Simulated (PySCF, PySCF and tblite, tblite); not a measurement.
**C8H12O: conformers and averaged spectra**

Which conformers does C8H12O (`CCCC1=CCCC1=O`) populate, and what do their averaged NMR parameters look like?

Computed with tblite 0.8.0 (tight binding) and PySCF 2.14.0 (DFT, with response routines of our own); each step states its level. Atoms count from 0 throughout.

## 1. The starting structure

21 atoms, charge 0, multiplicity 1; geometry from: MMFF94s geometry.

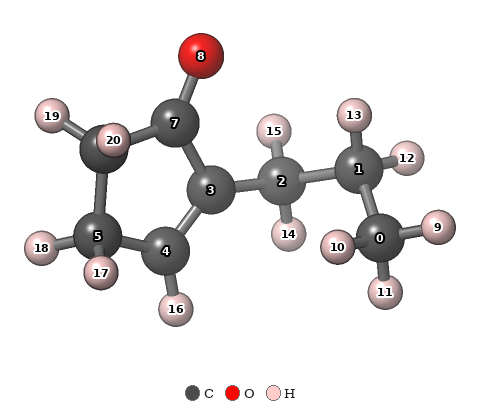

The starting geometry (carbon dark grey, oxygen red, hydrogen pink), atoms numbered.

## 2. GFN2-xTB relaxation, conformer 1

The job: settings as JSON, then the geometry in Å.

```
{"job": {"xc": "GFN2-xTB", "basis": "xTB", "kind": "relax"}, "charge": 0, "multiplicity": 1}
C     -2.505800     0.629300    -0.306300
C     -2.062100    -0.680500     0.296000
C     -0.846900    -1.307600    -0.412500
C      0.382300    -0.479400    -0.347000
C      1.035000     0.186700    -1.283200
C      2.273000     0.878100    -0.830700
C      2.383000     0.553400     0.652300
C      1.186300    -0.312200     0.895500
O      0.892100    -0.829800     1.963400
H     -3.423000     0.985200     0.204000
H     -1.753500     1.407100    -0.204300
H     -2.749300     0.509100    -1.366900
H     -2.896100    -1.394900     0.274300
H     -1.824500    -0.532100     1.364100
H     -1.123600    -1.470200    -1.464500
H     -0.658000    -2.291800     0.026600
H      0.704700     0.243600    -2.316800
H      2.204200     1.953900    -0.988100
H      3.152200     0.514600    -1.368600
H      3.302300    -0.003500     0.886900
H      2.318700     1.457900     1.276900
```

Run with:

```bash
OMP_NUM_THREADS=1 python ens_run.py task.json out
```

This one command runs the whole study; its stages follow in the order run.

What it wrote:

```text
step      E/eV     max force
  0    -742.80774    2.278
  1    -742.85997    2.364
  2    -742.89476    0.722
  3    -742.90936    0.479
  4    -742.92301    0.215
  5    -742.92597    0.191
  6    -742.92773    0.109
  7    -742.93027    0.139
  8    -742.93156    0.093
  9    -742.93252    0.061
 10    -742.93313    0.064
 11    -742.93368    0.069
 12    -742.93417    0.057
 13    -742.93457    0.037
 14    -742.93457    0.037
 15    -742.93476    0.030
 16    -742.93522    0.067
 17    -742.93540    0.069
 18    -742.93572    0.075
 19    -742.93619    0.077
 20    -742.93648    0.051
 21    -742.93698    0.070
 22    -742.93748    0.096
 23    -742.93793    0.067
 24    -742.93844    0.050
 25    -742.93901    0.059
 26    -742.93955    0.088
 27    -742.93999    0.072
 28    -742.94032    0.042
 29    -742.94056    0.037
 30    -742.94071    0.030
 31    -742.94080    0.024
 32    -742.94087    0.025
 33    -742.94097    0.041
 34    -742.94111    0.048
 35    -742.94128    0.038
 36    -742.94147    0.031
 37    -742.94168    0.036
 38    -742.94188    0.055
 39    -742.94209    0.055
 40    -742.94232    0.036
 41    -742.94257    0.044
 42    -742.94280    0.044
 43    -742.94299    0.046
 44    -742.94312    0.036
 45    -742.94321    0.024
 46    -742.94328    0.022
 47    -742.94335    0.021
 48    -742.94340    0.015
 49    -742.94343    0.019
 50    -742.94346    0.017
 51    -742.94348    0.012
 52    -742.94349    0.010
 53    -742.94351    0.010
 54    -742.94353    0.012
 55    -742.94355    0.013
 56    -742.94357    0.011
 57    -742.94358    0.009
 58    -742.94359    0.009
 59    -742.94360    0.006
 60    -742.94360    0.006
 61    -742.94361    0.006
 62    -742.94362    0.008
 63    -742.94363    0.007
 64    -742.94363    0.005
 65    -742.94364    0.005
 66    -742.94364    0.006
 67    -742.94365    0.008
 68    -742.94366    0.008
 69    -742.94367    0.006
 70    -742.94368    0.006
 71    -742.94369    0.006
 72    -742.94369    0.006
 73    -742.94370    0.005
 74    -742.94370    0.006
 75    -742.94371    0.007
 76    -742.94372    0.008
 77    -742.94373    0.006
 78    -742.94373    0.005
 79    -742.94374    0.005
 80    -742.94374    0.004
```

Gain 0.136 eV; displacement 0.09 Å root mean square.

GFN2-xTB relaxation, conformer 2:

The job: settings as JSON, then the geometry in Å.

```
{"job": {"xc": "GFN2-xTB", "basis": "xTB", "kind": "relax"}, "charge": 0, "multiplicity": 1}
C      3.339400    -0.152800    -0.346800
C      1.891500    -0.306900     0.123500
C      0.924300     0.409800    -0.786100
C     -0.491200     0.286500    -0.335300
C     -1.307900     1.174600     0.243800
C     -2.684100     0.668300     0.538000
C     -2.676900    -0.776900     0.065400
C     -1.282800    -0.948000    -0.469500
O     -0.855500    -1.982500    -0.977800
H      3.615900     0.904400    -0.365700
H      4.013500    -0.676300     0.325200
H      3.453700    -0.567800    -1.349400
H      1.808300     0.083900     1.163700
H      1.660600    -1.381000     0.178800
H      0.997800     0.031300    -1.808700
H      1.181600     1.477000    -0.829900
H     -1.010900     2.197700     0.462500
H     -3.437500     1.249000     0.009000
H     -2.890100     0.737100     1.619100
H     -2.840700    -1.471200     0.904500
H     -3.417800    -0.938900    -0.717400
```

What it wrote:

```text
step      E/eV     max force
  0    -742.80464    2.632
  1    -742.85345    2.797
  2    -742.89816    0.521
  3    -742.91123    0.456
  4    -742.92447    0.207
  5    -742.92707    0.228
  6    -742.92900    0.115
  7    -742.93071    0.076
  8    -742.93182    0.082
  9    -742.93261    0.053
 10    -742.93301    0.041
 11    -742.93332    0.038
 12    -742.93332    0.038
 13    -742.93346    0.030
 14    -742.93369    0.035
 15    -742.93381    0.035
 16    -742.93402    0.041
 17    -742.93421    0.052
 18    -742.93436    0.037
 19    -742.93459    0.036
 20    -742.93479    0.042
 21    -742.93492    0.033
 22    -742.93504    0.032
 23    -742.93517    0.042
 24    -742.93529    0.026
 25    -742.93535    0.020
 26    -742.93540    0.020
 27    -742.93544    0.033
 28    -742.93551    0.036
 29    -742.93559    0.022
 30    -742.93566    0.018
 31    -742.93573    0.026
 32    -742.93581    0.042
 33    -742.93591    0.045
 34    -742.93601    0.031
 35    -742.93608    0.023
 36    -742.93615    0.024
 37    -742.93623    0.032
 38    -742.93632    0.031
 39    -742.93641    0.021
 40    -742.93647    0.015
 41    -742.93651    0.016
 42    -742.93655    0.016
 43    -742.93658    0.012
 44    -742.93660    0.011
 45    -742.93662    0.010
 46    -742.93664    0.009
 47    -742.93665    0.008
 48    -742.93666    0.007
 49    -742.93667    0.006
 50    -742.93667    0.006
 51    -742.93668    0.006
 52    -742.93669    0.007
 53    -742.93670    0.008
 54    -742.93671    0.007
 55    -742.93671    0.007
 56    -742.93672    0.007
 57    -742.93672    0.005
 58    -742.93673    0.005
 59    -742.93673    0.004
 60    -742.93673    0.003
```

The energy fell by 0.132 eV, and the atoms moved 0.05 Å (root mean square).

## 3. GFN2-xTB relaxation, conformer 3

The job: settings as JSON, then the geometry in Å.

```
{"job": {"xc": "GFN2-xTB", "basis": "xTB", "kind": "relax"}, "charge": 0, "multiplicity": 1}
C     -2.354300    -1.041600    -0.433800
C     -2.191500     0.407800     0.009800
C     -1.003800     1.120100    -0.647200
C      0.318200     0.579000    -0.298300
C      1.148700     0.903500     0.711500
C      2.433100     0.147700     0.721700
C      2.362600    -0.787900    -0.476400
C      1.032700    -0.455200    -1.068100
O      0.576100    -0.975800    -2.082500
H     -3.275800    -1.462500     0.012300
H     -2.458100    -1.102600    -1.523500
H     -1.525800    -1.666900    -0.116500
H     -2.076300     0.429700     1.120000
H     -3.102600     0.952800    -0.214400
H     -1.051300     2.189200    -0.353700
H     -1.144300     1.116000    -1.727400
H      0.922900     1.667300     1.445700
H      2.545300    -0.417200     1.658700
H      3.289500     0.833400     0.641000
H      3.164400    -0.586800    -1.186800
H      2.381500    -1.833200    -0.158800
```

What it wrote:

```text
step      E/eV     max force
  0    -742.75572    2.814
  1    -742.82193    2.845
  2    -742.86982    0.767
  3    -742.88390    0.420
  4    -742.89649    0.260
  5    -742.90201    0.182
  6    -742.90427    0.110
  7    -742.90633    0.084
  8    -742.90789    0.095
  9    -742.90928    0.066
 10    -742.91005    0.064
 11    -742.91067    0.068
 12    -742.91133    0.056
 13    -742.91197    0.056
 14    -742.91251    0.047
 15    -742.91304    0.068
 16    -742.91376    0.080
 17    -742.91469    0.070
 18    -742.91557    0.062
 19    -742.91614    0.051
 20    -742.91654    0.047
 21    -742.91696    0.053
 22    -742.91745    0.056
 23    -742.91789    0.048
 24    -742.91820    0.036
 25    -742.91820    0.036
 26    -742.91834    0.032
 27    -742.91873    0.031
 28    -742.91880    0.036
 29    -742.91898    0.043
 30    -742.91930    0.062
 31    -742.91947    0.044
 32    -742.91968    0.040
 33    -742.91990    0.041
 34    -742.92018    0.044
 35    -742.92045    0.043
 36    -742.92071    0.045
 37    -742.92095    0.046
 38    -742.92117    0.044
 39    -742.92142    0.049
 40    -742.92170    0.049
 41    -742.92201    0.054
 42    -742.92239    0.068
 43    -742.92281    0.059
 44    -742.92320    0.062
 45    -742.92355    0.058
 46    -742.92392    0.049
 47    -742.92436    0.061
 48    -742.92482    0.054
 49    -742.92518    0.041
 50    -742.92547    0.033
 51    -742.92571    0.034
 52    -742.92593    0.040
 53    -742.92617    0.042
 54    -742.92642    0.036
 55    -742.92669    0.039
 56    -742.92695    0.036
 57    -742.92716    0.028
 58    -742.92733    0.025
 59    -742.92748    0.024
 60    -742.92760    0.025
 61    -742.92768    0.016
 62    -742.92774    0.016
 63    -742.92781    0.019
 64    -742.92790    0.023
 65    -742.92801    0.022
 66    -742.92814    0.031
 67    -742.92828    0.031
 68    -742.92842    0.024
 69    -742.92852    0.021
 70    -742.92860    0.018
 71    -742.92867    0.023
 72    -742.92874    0.025
 73    -742.92882    0.021
 74    -742.92889    0.022
 75    -742.92894    0.024
 76    -742.92900    0.022
 77    -742.92907    0.025
 78    -742.92916    0.025
 79    -742.92926    0.029
 80    -742.92939    0.037
 81    -742.92955    0.036
 82    -742.92974    0.036
 83    -742.92995    0.033
 84    -742.93013    0.027
 85    -742.93028    0.031
 86    -742.93041    0.027
 87    -742.93053    0.026
 88    -742.93063    0.018
 89    -742.93070    0.014
 90    -742.93074    0.016
 91    -742.93078    0.017
 92    -742.93083    0.016
 93    -742.93090    0.024
 94    -742.93101    0.024
 95    -742.93111    0.023
 96    -742.93120    0.038
 97    -742.93128    0.023
 98    -742.93139    0.025
 99    -742.93154    0.023
100    -742.93166    0.025
101    -742.93176    0.024
102    -742.93182    0.018
103    -742.93187    0.014
104    -742.93191    0.015
105    -742.93193    0.010
106    -742.93196    0.013
107    -742.93198    0.013
108    -742.93201    0.011
109    -742.93204    0.016
110    -742.93208    0.017
111    -742.93212    0.018
112    -742.93216    0.016
113    -742.93222    0.015
114    -742.93228    0.016
115    -742.93234    0.016
116    -742.93239    0.013
117    -742.93243    0.011
118    -742.93246    0.009
119    -742.93247    0.006
120    -742.93248    0.007
121    -742.93249    0.007
122    -742.93249    0.006
123    -742.93250    0.005
124    -742.93251    0.007
125    -742.93252    0.005
126    -742.93252    0.005
127    -742.93253    0.005
128    -742.93253    0.006
129    -742.93255    0.010
130    -742.93256    0.012
131    -742.93259    0.010
132    -742.93261    0.012
133    -742.93264    0.014
134    -742.93267    0.019
135    -742.93269    0.017
136    -742.93271    0.008
137    -742.93273    0.006
138    -742.93274    0.009
139    -742.93274    0.010
140    -742.93275    0.007
141    -742.93275    0.003
```

Relaxing gained 0.177 eV and moved the atoms by 0.24 Å on average (rms).

**GFN2-xTB relaxation, conformer 4**

The job: settings as JSON, then the geometry in Å.

```
{"job": {"xc": "GFN2-xTB", "basis": "xTB", "kind": "relax"}, "charge": 0, "multiplicity": 1}
C      3.387700     0.060300     0.273000
C      1.936000     0.555600     0.175600
C      0.971400    -0.621600     0.044600
C     -0.472000    -0.215900    -0.060700
C     -1.094800     0.959300    -0.028600
C     -2.586600     0.892300    -0.162300
C     -2.900100    -0.588500    -0.272100
C     -1.538500    -1.224600    -0.190600
O     -1.332000    -2.435800    -0.244300
H      3.514600    -0.592400     1.144600
H      3.658100    -0.494200    -0.627900
H      4.057900     0.909500     0.378100
H      1.843100     1.230200    -0.661800
H      1.710900     1.129700     1.083900
H      1.081000    -1.282800     0.900800
H      1.222800    -1.192200    -0.843000
H     -0.580000     1.913500     0.061600
H     -2.924300     1.429700    -1.047400
H     -3.065600     1.339700     0.722800
H     -3.517000    -0.929800     0.571100
H     -3.381500    -0.825000    -1.218200
```

What it wrote:

```text
step      E/eV     max force
  0    -742.80320    2.624
  1    -742.83876    2.868
  2    -742.88668    0.400
  3    -742.89951    0.411
  4    -742.91233    0.245
  5    -742.91457    0.218
  6    -742.91622    0.119
  7    -742.91777    0.096
  8    -742.91890    0.097
  9    -742.91985    0.075
 10    -742.92035    0.045
 11    -742.92076    0.046
 12    -742.92113    0.046
 13    -742.92144    0.045
 14    -742.92170    0.040
 15    -742.92170    0.040
 16    -742.92181    0.028
 17    -742.92206    0.060
 18    -742.92212    0.038
 19    -742.92219    0.041
 20    -742.92232    0.042
 21    -742.92238    0.024
 22    -742.92245    0.025
 23    -742.92251    0.031
 24    -742.92258    0.026
 25    -742.92263    0.019
 26    -742.92270    0.026
 27    -742.92276    0.034
 28    -742.92283    0.030
 29    -742.92287    0.018
 30    -742.92290    0.015
 31    -742.92293    0.013
 32    -742.92295    0.016
 33    -742.92297    0.014
 34    -742.92300    0.016
 35    -742.92304    0.024
 36    -742.92310    0.027
 37    -742.92318    0.024
 38    -742.92323    0.015
 39    -742.92326    0.008
 40    -742.92327    0.010
 41    -742.92328    0.009
 42    -742.92329    0.008
 43    -742.92330    0.007
 44    -742.92331    0.007
 45    -742.92332    0.008
 46    -742.92332    0.008
 47    -742.92333    0.005
 48    -742.92333    0.003
```

Gain 0.120 eV; displacement 0.04 Å root mean square.

## 4. Shieldings, conformer 1: KT3/pcSseg-1

The job: settings as JSON, then the geometry in Å.

```
{"job": {"xc": "KT3", "basis": "pcSseg-1", "kind": "nmr", "pop": true}, "charge": 0, "multiplicity": 1}
C     -2.427386     0.643807    -0.316536
C     -2.017060    -0.679419     0.316120
C     -0.853093    -1.339361    -0.434519
C      0.387987    -0.517214    -0.341432
C      0.997089     0.183694    -1.301551
C      2.217936     0.903113    -0.829692
C      2.305681     0.553049     0.656795
C      1.124572    -0.365894     0.928839
O      0.857228    -0.874057     1.991490
H     -3.254830     1.086785     0.232538
H     -1.596374     1.345838    -0.310268
H     -2.740958     0.493530    -1.347942
H     -2.868284    -1.363258     0.312880
H     -1.719258    -0.518527     1.353164
H     -1.123382    -1.485382    -1.482683
H     -0.656791    -2.313968     0.018697
H      0.675514     0.248825    -2.328178
H      2.120306     1.978078    -0.997827
H      3.098488     0.570218    -1.383813
H      3.230440     0.037137     0.914712
H      2.233256     1.429949     1.300417
```

What it wrote:

```text
coarse grid: 17216 points
cycle   1  E = -393.1195920650  dE =  1.046e+00  |g| = 9.823e-01  |ddm| = 4.196e+00
cycle   2  E = -392.0365829846  dE =  1.083e+00  |g| = 2.312e+00  |ddm| = 5.160e+00
cycle   3  E = -393.2666413952  dE = -1.230e+00  |g| = 5.109e-01  |ddm| = 4.685e+00
cycle   4  E = -393.3313401604  dE = -6.470e-02  |g| = 1.535e-01  |ddm| = 7.227e-01
cycle   5  E = -393.3351389327  dE = -3.799e-03  |g| = 9.352e-02  |ddm| = 2.029e-01
cycle   6  E = -393.3372218917  dE = -2.083e-03  |g| = 2.812e-02  |ddm| = 1.121e-01
cycle   7  E = -393.3374399838  dE = -2.181e-04  |g| = 6.428e-03  |ddm| = 3.234e-02
cycle   8  E = -393.3374497703  dE = -9.787e-06  |g| = 1.805e-03  |ddm| = 9.374e-03
final grid: 165336 points
cycle   9  E = -393.3698277188  dE = -2.678e-04  |g| = 1.728e-02  |ddm| = 7.917e-02
cycle  10  E = -393.3694420469  dE =  3.857e-04  |g| = 4.626e-02  |ddm| = 6.578e-02
cycle  11  E = -393.3698763553  dE = -4.343e-04  |g| = 5.129e-03  |ddm| = 5.277e-02
cycle  12  E = -393.3698832200  dE = -6.865e-06  |g| = 1.023e-03  |ddm| = 6.636e-03
cycle  13  E = -393.3698834318  dE = -2.118e-07  |g| = 4.557e-04  |ddm| = 1.291e-03
cycle  14  E = -393.3698834810  dE = -4.920e-08  |g| = 1.637e-04  |ddm| = 6.460e-04
cycle  15  E = -393.3698834885  dE = -7.537e-09  |g| = 4.268e-05  |ddm| = 2.043e-04
cycle  16  E = -393.3698834890  dE = -4.590e-10  |g| = 6.839e-06  |ddm| = 5.767e-05
converged SCF energy = -393.3698834890

GIAO shielding tensors (ppm)
atom      isotropic    diamagn.    paramagn.     s11        s22        s33       span
  0 C      169.066     248.361     -79.295    156.248    167.720    183.231     26.983
  1 C      159.671     248.669     -88.998    153.394    159.042    166.578     13.184
  2 C      151.355     247.044     -95.689    136.647    151.456    165.961     29.314
  3 C       43.704     265.026    -221.322    -44.553     30.281    145.383    189.937
  4 C       29.274     252.562    -223.287    -77.627     31.000    134.450    212.078
  5 C      153.599     252.441     -98.842    146.695    149.459    164.644     17.949
  6 C      148.657     255.899    -107.242    137.619    141.018    167.333     29.714
  7 C       -9.432     246.933    -256.365    -76.763    -13.962     62.431    139.194
  8 O     -222.311     403.115    -625.426   -715.342   -310.541    358.951   1074.293
  9 H       30.726      28.661       2.064     26.371     28.049     37.757     11.386
 10 H       30.921      33.380      -2.459     26.113     31.781     34.869      8.756
 11 H       31.296      30.578       0.718     27.938     28.744     37.205      9.267
 12 H       30.271      29.447       0.824     25.547     28.751     36.514     10.967
 13 H       29.836      32.871      -3.034     24.975     29.481     35.054     10.079
 14 H       29.852      32.414      -2.562     25.790     29.258     34.508      8.718
 15 H       28.807      30.864      -2.058     25.359     26.987     34.074      8.716
 16 H       24.427      34.913     -10.486     20.932     24.326     28.022      7.090
 17 H       29.137      30.073      -0.937     25.478     27.078     34.854      9.376
 18 H       29.138      28.561       0.577     24.982     27.166     35.265     10.283
 19 H       29.495      29.139       0.356     25.646     28.111     34.728      9.083
 20 H       29.502      30.833      -1.331     26.207     27.975     34.325      8.118
```

It took 68 s on 1 thread of Arm Neoverse V1, shared host; peak memory 0.94 GiB.

This run: HOMO -5.59 eV, LUMO -2.12 eV; dipole 3.10 D.

## 5. Single-point energy, conformer 1: PBE0/def2-SVP

Changed since step 4:

```diff
@@ -1,2 +1,2 @@
-{"job": {"xc": "KT3", "basis": "pcSseg-1", "kind": "nmr", "pop": true}, "charge": 0, "multiplicity": 1}
+{"job": {"xc": "PBE0", "basis": "def2-SVP", "kind": "sp"}, "charge": 0, "multiplicity": 1}
 C     -2.427386     0.643807    -0.316536
```

What it wrote:

```text
coarse grid: 17216 points
cycle   1  E = -386.3525312023  dE =  1.239e+00  |g| = 8.008e-01  |ddm| = 4.809e+00
cycle   2  E = -385.9617978336  dE =  3.907e-01  |g| = 1.595e+00  |ddm| = 4.130e+00
cycle   3  E = -386.4855434317  dE = -5.237e-01  |g| = 2.068e-01  |ddm| = 3.232e+00
cycle   4  E = -386.4957545386  dE = -1.021e-02  |g| = 6.053e-02  |ddm| = 3.149e-01
cycle   5  E = -386.4966242502  dE = -8.697e-04  |g| = 1.334e-02  |ddm| = 8.323e-02
cycle   6  E = -386.4966564209  dE = -3.217e-05  |g| = 7.204e-03  |ddm| = 2.227e-02
cycle   7  E = -386.4966696678  dE = -1.325e-05  |g| = 1.727e-03  |ddm| = 9.763e-03
cycle   8  E = -386.4966702860  dE = -6.181e-07  |g| = 5.342e-04  |ddm| = 3.151e-03
final grid: 165336 points
cycle   9  E = -386.5612968066  dE = -3.276e-05  |g| = 1.256e-02  |ddm| = 4.879e-02
cycle  10  E = -386.5612177165  dE =  7.909e-05  |g| = 2.331e-02  |ddm| = 4.173e-02
cycle  11  E = -386.5613309702  dE = -1.133e-04  |g| = 2.934e-03  |ddm| = 3.145e-02
cycle  12  E = -386.5613329023  dE = -1.932e-06  |g| = 2.174e-04  |ddm| = 3.647e-03
cycle  13  E = -386.5613329114  dE = -9.134e-09  |g| = 1.101e-04  |ddm| = 4.657e-04
cycle  14  E = -386.5613329140  dE = -2.528e-09  |g| = 4.582e-05  |ddm| = 1.576e-04
cycle  15  E = -386.5613329145  dE = -5.280e-10  |g| = 1.282e-05  |ddm| = 6.530e-05
converged SCF energy = -386.5613329145
```

Run time: 17 s. Hardware: 1 thread of Arm Neoverse V1, shared host; peak memory 0.74 GiB.

In short: HOMO -6.91 eV, LUMO -1.10 eV; dipole 3.16 D.

[end of part 1 of 4]
